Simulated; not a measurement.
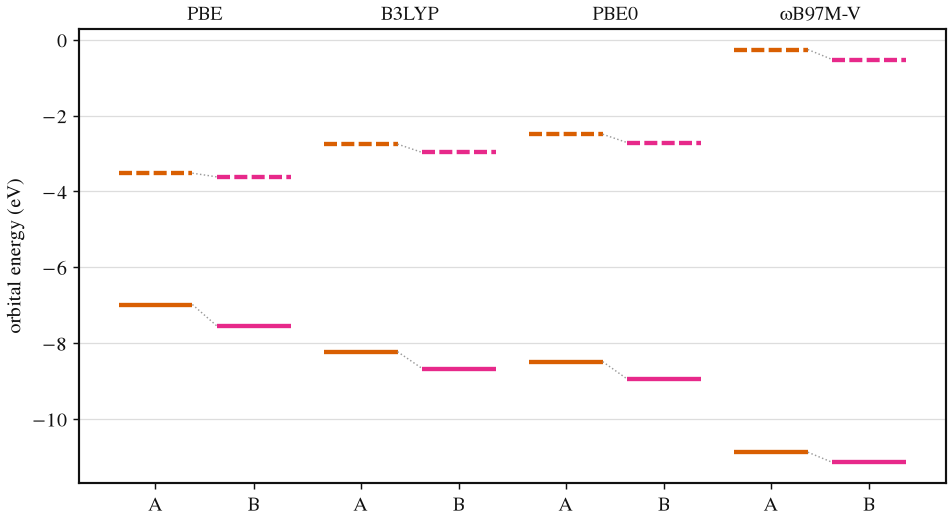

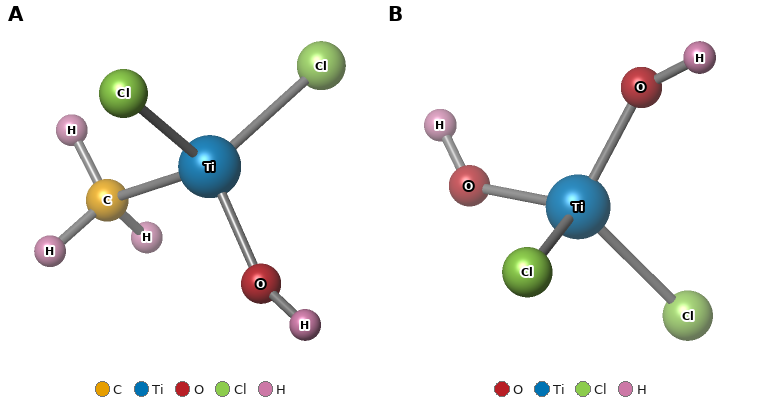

One change: A, CH₄Cl₂OTi (SMILES [CH3][Ti]([OH])([Cl])[Cl]), becomes B, TiH₂O₂Cl₂ (SMILES [OH][Ti]([OH])([Cl])[Cl]). CH₃ on Ti is replaced by OH. HOMO (solid) and LUMO (dashed) computed in def2-TZVPP at PBE0-D4/def2-TZVP geometries, both minima by their frequencies, gas phase.

### What does the change do to HOMO and LUMO?

PBE: the HOMO falls by 0.57 eV, the LUMO falls by 0.10 eV, and the separation goes from 3.46 to 3.93 eV. B3LYP: the HOMO falls by 0.44 eV, the LUMO falls by 0.22 eV, and the separation goes from 5.47 to 5.70 eV. PBE0: the HOMO falls by 0.46 eV, the LUMO falls by 0.22 eV, and the separation goes from 6.00 to 6.24 eV. ωB97M-V: the HOMO falls by 0.27 eV, the LUMO falls by 0.27 eV, and the separation goes from 10.62 to 10.62 eV.

### Do the functionals agree on the effect?

They agree on the direction for both levels; the HOMO shift lies between −0.57 and −0.27 eV and the LUMO shift between −0.27 and −0.10 eV, while the separations themselves differ by up to 7.2 eV between functionals.
